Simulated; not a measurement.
# States layer by layer in puckered SnSe bilayer

The density of states of puckered SnSe bilayer, projected onto the atoms of each layer (PBE-D3(BJ), 10 × 10 k-points in the plane). Symbols along the top name the layers, the dashed line is the valence edge. The brightest or darkest 1 % of values share one colour.

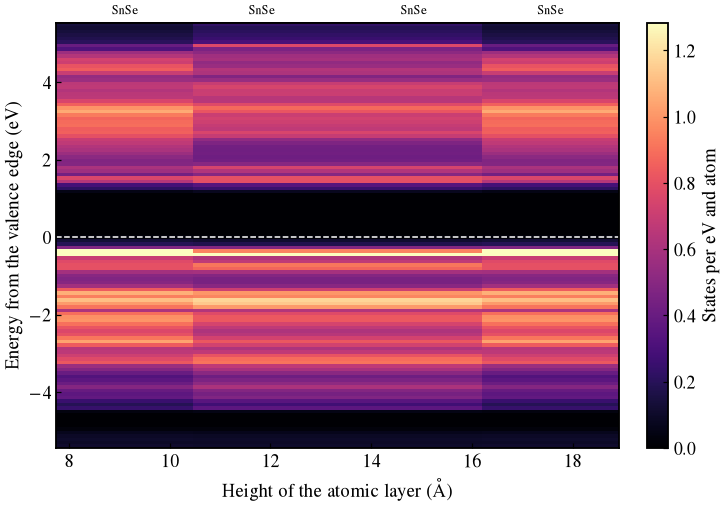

On this mesh of k-points the gap is 1.08 eV, and no layer has states in it. Spin–orbit coupling is left out. Whether such a sheet can be made isn't tested here.

Unless a measurement is named, the values are calculated.

The run (SCF, bands and DOS, PBE-D3(BJ), SnSe, 8 atoms, k-mesh 10×10×1, cutoff 420 eV) took 46 s on 4 threads of Intel Xeon 6975P-C (Granite Rapids), shared host.
